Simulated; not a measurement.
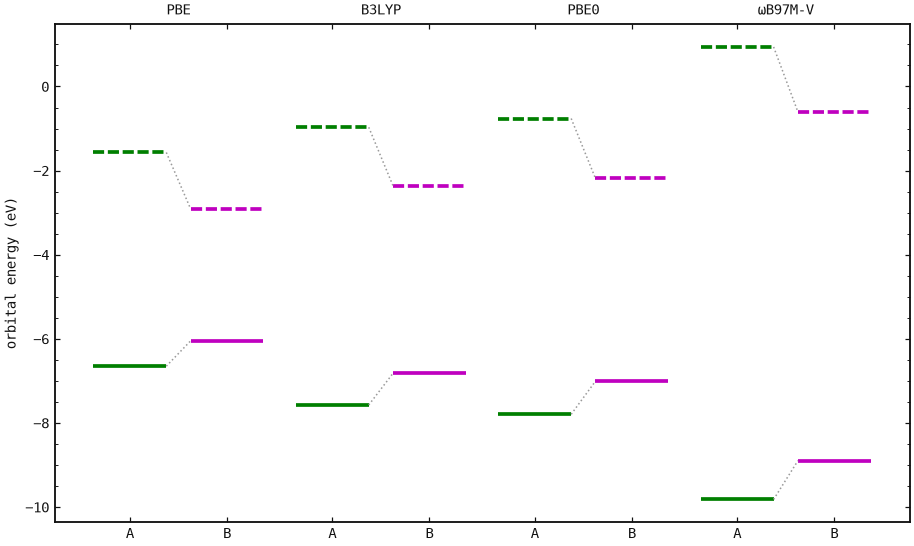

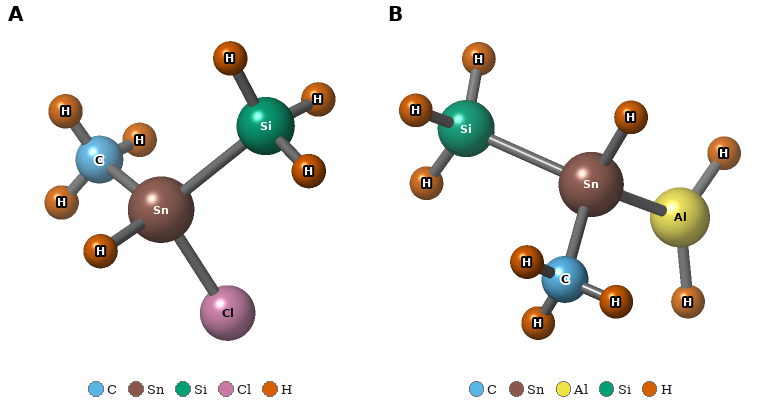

One change: A, CH₇ClSiSn (SMILES [CH3][Sn@H]([SiH3])[Cl]), becomes B, CH₉AlSiSn (SMILES [CH3][Sn@@H]([AlH2])[SiH3]). Cl on Sn is replaced by AlH₂. HOMO (solid) and LUMO (dashed) computed in def2-TZVPP at PBE0-D4/def2-TZVP geometries, both minima by their frequencies, gas phase. Empty levels above zero depend strongly on the basis.

> What does the change do to HOMO and LUMO?

PBE: the HOMO rises by 0.60 eV, the LUMO falls by 1.34 eV, and the separation goes from 5.08 to 3.14 eV. B3LYP: the HOMO rises by 0.75 eV, the LUMO falls by 1.39 eV, and the separation goes from 6.60 to 4.45 eV. PBE0: the HOMO rises by 0.79 eV, the LUMO falls by 1.43 eV, and the separation goes from 7.03 to 4.82 eV. ωB97M-V: the HOMO rises by 0.92 eV, the LUMO falls by 1.54 eV, and the separation goes from 10.76 to 8.29 eV.

> Do the functionals agree on the effect?

They agree on the direction for both levels; the HOMO shift lies between 0.60 and 0.92 eV and the LUMO shift between −1.54 and −1.34 eV, while the separations themselves differ by up to 5.7 eV between functionals.

Note: core potentials past krypton; spin-orbit coupling is left out, and with Sn it can shift these values.
